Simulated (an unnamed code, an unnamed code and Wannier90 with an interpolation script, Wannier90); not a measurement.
**BP (F-43m): quasiparticle bands by Wannier interpolation**

Wanted: quasiparticle gap and band widths of BP (F-43m) over the whole zone.

Program: the unnamed code. Level of theory: LDA, Wannier functions and G0W0, plane waves, PAW. Results are calculated unless marked as measured.

## (1) The structure

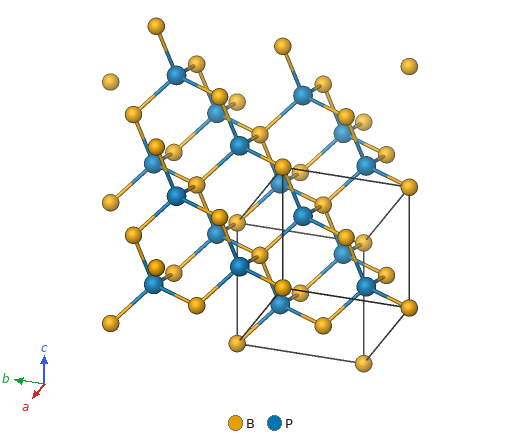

The starting structure, seen from a free direction (boron orange, phosphorus blue). 1×2×2 cells are drawn. This picture shows the conventional cell, with its axes. Bonds to atoms that aren't drawn are left out. Some periodic images of atoms are drawn too.

The cell and positions come from the Crystallography Open Database and are kept as given unless a step says otherwise. The default PAW set here is soft_2. Its files were made with PBE.

## (2) LDA bands

Levels along a band path, at the cheap level, show where the edges lie and whether the meshes to come will hold them.

This step: DFT, LDA, plane waves, PAW.

Contents of input.yaml:

```yaml
crystal:
  lattice:
    - [0.0, 2.269, 2.269]
    - [2.269, 0.0, 2.269]
    - [2.269, 2.269, 0.0]
  atoms:
    - { symbol: B, position: [0.0, 0.0, 0.0] }
    - { symbol: P, position: [0.75, 0.75, 0.75] }
kpoints:
  mp_grid: { grid: [8, 8, 8] }
  band_path:
    path:
      - [[0.0, 0.0, 0.0], [-0.5, -0.5, 0.0], [-0.375, -0.375, 0.25]]
      - [[-0.375, 0.0, 0.375], [0.0, 0.0, 0.0], [0.0, 0.0, 0.5], [-0.5, -0.25, 0.25], [-0.5, -0.5, 0.0]]
    npoints: 10
hamiltonian:
  xc: lda
scf:
  occupations: { method: fermi_dirac, width: 0.02 }
  n_extra_bands: 30
output:
  eigenvalues: true
  fatbands: true
  write_density: true
  write_potential: true
  elf: true
  volumetric_format: npy
```

Command:

```sh
> dft run input.yaml --threads 12 --pin off --max-ram 22118MiB --backend cpu --events-out ev --progress --plain --runs-dir out
```

Numbers of over 12 decimals in the logs are rounded to 6 here.

Log:

```text
scf.n_extra_bands = 30 over 4 filled bands (N_el = 8.0): the run solves 34 bands
Engine: dft, aarch64-unknown-linux-gnu
Pseudopotentials: kind: paw
Pseudopotential: B, paw, valence charge 3, recommended cutoff 420 eV (normal), B.paw
Pseudopotential: P, paw, valence charge 5, recommended cutoff 420 eV (normal), P.paw
Functional definition: SPW92
  exchange = slater_x
  correlation = pw_c
Crystal: 2 atoms, lattice volume = 23.363 Å³
Basis set: ecut = 420 eV, 459 PW (Γ)
Bands: 34, of which v1, the nominal top of the filled ones, is band 4 counted from 1 (3 counted from 0)
Symmetry: 24 space group operations
Space group: F-43m (ITA 216), of the structure as read, at distance tolerance 2.9e-5 Å
k-points: 29 of 512 (time reversal used)
Non-local potential: B, projectors of the file, l = 0: 2, l = 1: 2, l = 2: 1
Non-local potential: P, projectors of the file, l = 0: 2, l = 1: 2, l = 2: 2
PAW form: soft (Blöchl's): semilocal exchange-correlation on the pseudo side does not see the compensation charge
PAW frozen core: B, regenerated for the run's functional, and the local potential with it (the file was generated under x = pbe(κ = 0.804, μ = 0.219515), c = pbe(β = 0.066725))
PAW frozen core: P, regenerated for the run's functional, and the local potential with it (the file was generated under x = pbe(κ = 0.804, μ = 0.219515), c = pbe(β = 0.066725))
PAW one-centre angular grid: B, 110 points (default); XC on 64 Gauss nodes
PAW one-centre angular grid: P, 110 points (default); XC on 64 Gauss nodes
Initial density: superposition of atomic densities (neutral atoms: chi_scale 0, normalization atom), corrected by the library's trained network
Initial wavefunctions: pseudopotential atomic-orbital guess
Functional: x = slater, c = lda
SCF iter   1: F=—  HF=-876.624916 eV  |F-HF|=—  |Δ(HF+E_count)|=         —  Δρ=5.09e-3  dr2=4.72e-3  ethr=1.77e-3  ⟨swp⟩=6.8  Hψ=5433  notcnv=0  defer=363
preconditioner: auto → none  [insulator: Δε(μ)=1.208 eV  Ē_g=37.558 eV  σ=0.020 eV  W_gap=1.00  n_scr=0 (ndim 8)  ℏωp=21.7 eV  f_vac=0.000  D(μ)=0.00/eV (n_scr^D=0)  ε∞_Penn≈1.3]
SCF iter   2: F=—  HF=-876.623754 eV  |F-HF|=—  |Δ(HF+E_count)|=   1.16e-3  Δρ=2.06e-3  dr2=6.09e-4  ethr=5.90e-5  ⟨swp⟩=1.8  Hψ=1296  notcnv=0  defer=618
SCF iter   3: F=—  HF=-876.623620 eV  |F-HF|=—  |Δ(HF+E_count)|=   1.34e-4  Δρ=2.92e-4  dr2=1.21e-5  ethr=7.61e-6  ⟨swp⟩=1.2  Hψ=288  notcnv=0  defer=639
SCF iter   4: F=—  HF=-876.623618 eV  |F-HF|=—  |Δ(HF+E_count)|=   1.40e-6  Δρ=3.05e-5  dr2=8.45e-8  ethr=1.51e-7  ⟨swp⟩=2.1  Hψ=383  notcnv=0  defer=639
iter 5 did not close the SCF: its close was put off for the readings that it lacked (scf_convergence_deferred on its scf_iter line)
SCF iter   5: F=-876.623618 eV  HF=-876.623618 eV  |F-HF|=2.01e-9  |Δ(HF+E_count)|=  5.92e-10  Δρ=7.10e-6  dr2=5.44e-9  ethr=1.06e-9  ⟨swp⟩=2.1  Hψ=376  notcnv=0  defer=639
SCF iter   6: F=-876.623618 eV  HF=-876.623618 eV  |F-HF|=6.22e-11  |Δ(HF+E_count)|=   1.67e-9  Δρ=1.33e-6  dr2=1.78e-10  ethr=6.80e-11  ⟨swp⟩=8.6  Hψ=6744  notcnv=0
SCF 1 converged in 6 iterations: F = -876.623618 eV  dr2 = 1.78e-10
[...]
NSCF: frozen V_eff on 62 k-points
SCF converged after 6 iterations
Free energy (F): -876.623618 eV
Harris-Foulkes:  -876.623618 eV  (|F-HF|=6.22e-11)
Internal energy: -876.623618 eV  (E = F + TS)
E sigma→0 (E₀):  -876.623618 eV
Fermi energy:    9.657490 eV
--- Per-component energies (eV) ---
  E_band       = 20.750184
  E_kinetic    = 122.045408
  E_local      = -70.117326  (includes V_loc(G=0)·N_el)
  E_nonlocal   = 46.883036
  E_hartree    = 16.970757
  E_xc         = -94.410251
  E_vxc        = -100.559287  (∫ρ·V_xc dr)
  E_paw        = -612.666909  (= ΣΔE_a)
  E_vpaw       = -11.443188  (= ΣTr[D̂ρ^β])
  E_aug_tail   = -0.000000  (compensation charges beyond the density's cutoff)
  E_ewald      = -285.491518
  E_core_change = 0.163186  (= ΣΔE_core)
  E_smearing   = -0.000000  (= −TS)
  E_closure    = 0.000000  (closes the sum)
  Σ components = -876.623618   (vs F -876.623618, Δ=0.00e0)
--- Band table (eV; the first three rows and the last of 29) ---
  k-point 0: bands = [-6.3395, 9.0563, 9.0563, 9.0563, 12.4322, 12.4322, 12.4322, 16.4065, ... 26 higher]
  k-point 1: bands = [-6.0590, 7.2157, 8.6305, 8.6305, 12.9498, 13.0187, 13.0187, 17.1741, ... 26 higher]
  k-point 2: bands = [-5.2357, 4.2349, 7.9454, 7.9454, 13.0227, 13.7795, 13.7795, 18.5369, ... 26 higher]
  k-point 28: bands = [-1.2334, 1.1194, 3.3675, 3.5667, 14.2877, 15.7075, 16.2062, 16.4926, ... 26 higher]
```

It took 1.2 s on 12 threads of Arm Neoverse V2, shared host; peak memory 0.35 GiB.

Reading the cycles: dr2 is the Hartree energy of the density residual (eV), the measure of convergence; HF is the Harris–Foulkes estimate of the energy, which meets the free energy F at convergence.

Numbers from this step:

```yaml
filled_bands: 4
gap: 1.187 eV
valence_top_at: Γ
conduction_bottom_at: k = (-0.400, -0.400, 0.000)
least_direct_gap: 3.376 eV
```

The gap is indirect, with the least direct gap 2.19 eV higher.

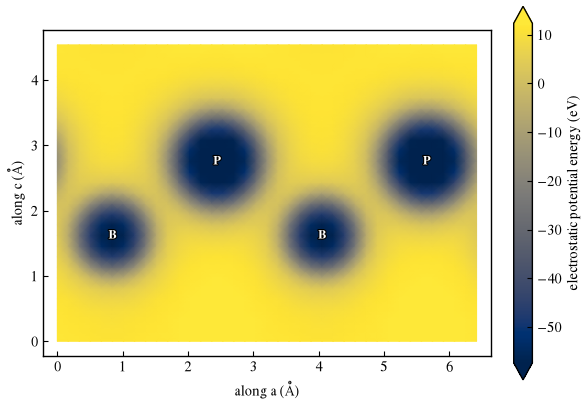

Electrostatic potential energy in the ac plane of a cell with a along [110], b along [-110] and c along [001] of the cube at fractional y = 0.000, with atoms of B and P within 0.2 Å of it. With pseudopotentials it is smooth inside the atoms' cores, unlike the true potential. The map starts off the cell's origin, so that atoms lie inside it.

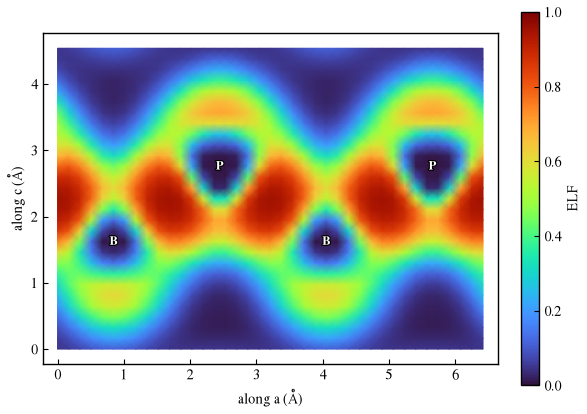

ELF in the ac plane of a cell with a along [110], b along [-110] and c along [001] of the cube at fractional y = 0.000, with atoms of B and P within 0.2 Å of it. It is the smooth field of the valence electrons, not physical close to the nuclei. The map starts off the cell's origin, so that atoms lie inside it.

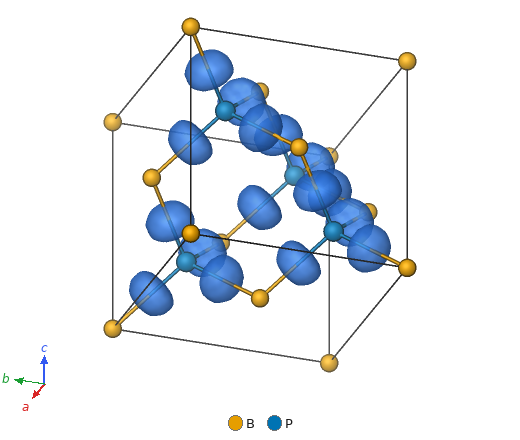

Surface of ELF = 0.85. Bonds to atoms that aren't drawn are left out.

## (3) Overlaps and projections on 16×16×16

This step: overlaps and projections of LDA states for Wannier90, plane waves, PAW.

input.yaml, the sections that differ from step 2:

```yaml
kpoints:
  mp_grid: { grid: [8, 8, 8] }
scf:
  occupations: { method: fixed }
  n_extra_bands: 30
output:
  wannier:
    kmesh: [16, 16, 16]
    projections:
      - { species: B, l: s, shell: 2 }
      - { species: B, l: p, shell: 2 }
      - { species: P, l: p, shell: 3 }
    minimise: false
    seedname: w
    disentanglement: { window: [-0.1, 27.23], frozen_window: [-0.1, 13.24] }
# crystal, hamiltonian: as in step 2
```

Log:

```text
[...]
Crystal: 2 atoms, lattice volume = 23.363 Å³
Basis set: ecut = 420 eV, 459 PW (Γ)
Bands: 34, of which v1, the nominal top of the filled ones, is band 4 counted from 1 (3 counted from 0)
Symmetry: 24 space group operations
[...]
k-points: 29 of 512 (time reversal used)
[...]
Fermi energy:    9.056322 eV
[...]
--- Band table (eV; the first three rows and the last of 29) ---
  k-point 0: bands = [-6.3395, 9.0563, 9.0563, 9.0563, 12.4322, 12.4322, 12.4322, 16.4065, ... 26 higher]
  k-point 1: bands = [-6.0590, 7.2157, 8.6305, 8.6305, 12.9498, 13.0187, 13.0187, 17.1741, ... 26 higher]
  k-point 2: bands = [-5.2357, 4.2349, 7.9454, 7.9454, 13.0227, 13.7795, 13.7795, 18.5369, ... 26 higher]
  k-point 28: bands = [-1.2335, 1.1194, 3.3675, 3.5667, 14.2877, 15.7075, 16.2062, 16.4926, ... 26 higher]
[key lines of the parts left out:]
SCF converged after 6 iterations
Free energy (F): -876.623618 eV
```

It took 5.2 s on 12 threads; peak memory 1.6 GiB.

(Continued in part 2 of 3.)

[Paths, hosts, dates, memory and timing lines, banners, echoed tables and standing remarks are left out of the program output.]

[Logs are printed without paths, hosts, clocks, repeated set-up lines and the standing remarks that a program may print on its own settings, such as how far it seeks lower states.]

[Runs of the session that timed out or met a known fault of the program may be left out.]

[Hosts, paths, dates, database ids (printed as entryN), source tags and the programs' standing remarks are cut or masked in the printed files.]
